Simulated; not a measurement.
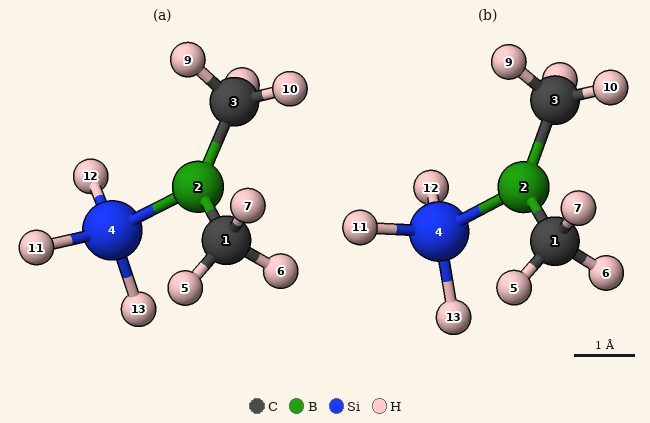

The structure of C₂H₉BSi before (left) and after (right) a relaxation, at one scale.

Style: ball-and-stick. Shown from a free direction.

The start comes from PBE-D4/def2-SVP.

All numbers below come from RKS PBE0-D4/def2-TZVP.

Input
```yaml
crystal:
  periodic: [false, false, false]
  atoms:
    - {symbol: C, position_ang: [0.015135, 1.471073, -0.761974]}
    - {symbol: B, position_ang: [0.116075, 0.137919, 0.062200]}
    - {symbol: C, position_ang: [1.080123, 0.021097, 1.295550]}
    - {symbol: Si, position_ang: [-1.038792, -1.448281, -0.502220]}
    - {symbol: H, position_ang: [-0.376572, 1.389729, -1.795629]}
    - {symbol: H, position_ang: [-0.733108, 2.079798, -0.192152]}
    - {symbol: H, position_ang: [0.948971, 2.074002, -0.754379]}
    - {symbol: H, position_ang: [0.688502, -0.592083, 2.133878]}
    - {symbol: H, position_ang: [1.957388, -0.558698, 0.910389]}
    - {symbol: H, position_ang: [1.478403, 0.983330, 1.679586]}
    - {symbol: H, position_ang: [-0.700574, -1.869580, -1.915162]}
    - {symbol: H, position_ang: [-0.915744, -2.669837, 0.376487]}
    - {symbol: H, position_ang: [-2.499308, -1.053369, -0.521774]}
basis:
  gaussian: {orbitals: def2-TZVP}
hamiltonian: {xc: pbe0, dispersion: d4}
relax: {f_tol: 0.005, max_steps: 150}
```

Q: What changed between the two?

A: The largest moves after the best rigid fit, 0.35 Å, are those of H11 and H12. By element the largest moves are H 0.35 Å, C 0.09 Å, Si 0.04 Å, B 0.02 Å. Near-neighbour distances that change, for instance: Si4–H12 1.510 → 1.491 Å, Si4–H11 1.513 → 1.495 Å, C1–H6 1.120 → 1.103 Å, C1–H5 1.108 → 1.092 Å. After 20 geometry steps the energy has fallen by 0.99 kcal/mol. The largest force component goes from 0.51 to 0.0028 eV/Å. The forces were under the threshold at step 7 (counted from 0), but the run went on from there.

Run time: a run of the PBE0-D4/def2-TZVP relaxation behind this (13 atoms in its input) took 44 s of wall time on 4 threads of Arm Neoverse V2. The command was `dft run in.yaml --threads 4 --pin off --events-out ev --progress --plain --max-ram 10444MiB`. The host was shared with other jobs. The program was a development build.
